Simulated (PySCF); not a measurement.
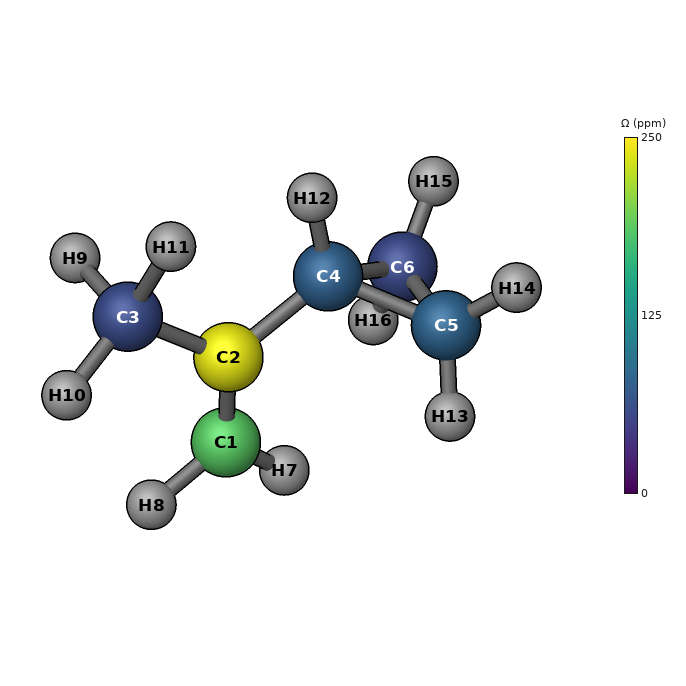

The C atoms are coloured by the span of their shielding tensor. Geometry: a distorted geometry made from a computed GFN2-xTB structure, not a minimum. Method: GIAO PBE0/pcSseg-1 NMR shielding, non-relativistic, gas phase (PySCF 2.14.0). Principal shieldings σ11 ≤ σ22 ≤ σ33, span Ω = σ33 − σ11, skew κ = 3(σiso − σ22)/Ω.

Which C atom has the most anisotropic shielding?

Answer. C2, with a span of 240 ppm.

Give the shielding tensors of the C atoms.

```tsv
atom	σ11	σ22	σ33	σiso	Ω	κ
C1	−21.1	102.5	165.1	82.2	186.2	−0.33
C2	−92.6	20.6	147.4	25.1	240.0	0.06
C3	86.3	123.2	145.7	118.4	59.4	−0.24
C4	130.7	138.4	208.0	159.0	77.3	0.80
C5	127.5	170.7	208.0	168.8	80.5	−0.07
C6	146.9	165.4	204.3	172.2	57.3	0.36
```

Shieldings and span in ppm.

Time and hardware: the PBE0/pcSseg-1 NMR shielding run behind this (16 atoms in its input) took 15 s on one thread (processor not recorded).
